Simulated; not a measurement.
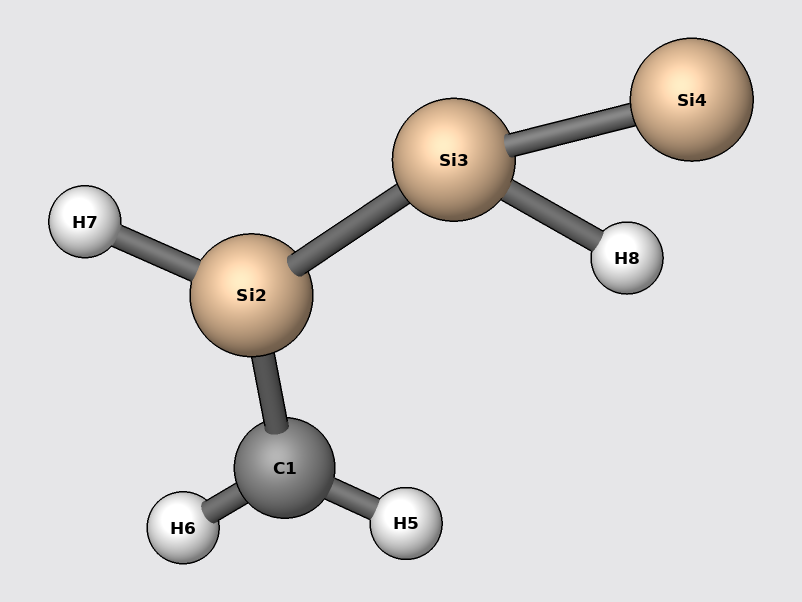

The questions are on Mulliken charges. The computed structure is the end point of a PBE-D4/def2-SVP optimisation. No frequency run is at hand to confirm it as a minimum. Level of theory: RKS PBE-D4/def2-SVP.

Which atom carries the highest charge (most positive or least negative)?

Si2 (0.15 e).

And the lowest?

C1 (−0.25 e).

List the Mulliken charges.

```json
{"atom": "C1", "value (e)": "−0.25"}
{"atom": "Si2", "value (e)": "0.15"}
{"atom": "Si3", "value (e)": "−0.09"}
{"atom": "Si4", "value (e)": "0.05"}
{"atom": "H5", "value (e)": "0.08"}
{"atom": "H6", "value (e)": "0.08"}
{"atom": "H7", "value (e)": "−0.01"}
{"atom": "H8", "value (e)": "−0.01"}
```

Mulliken values depend strongly on the basis set and can even reverse the polarity of a bond.

A run of the calculation behind this (8 atoms in its input) took 29 s on 2 threads of Intel Xeon Platinum 8259CL. The host was shared with other jobs. The program was a development build.
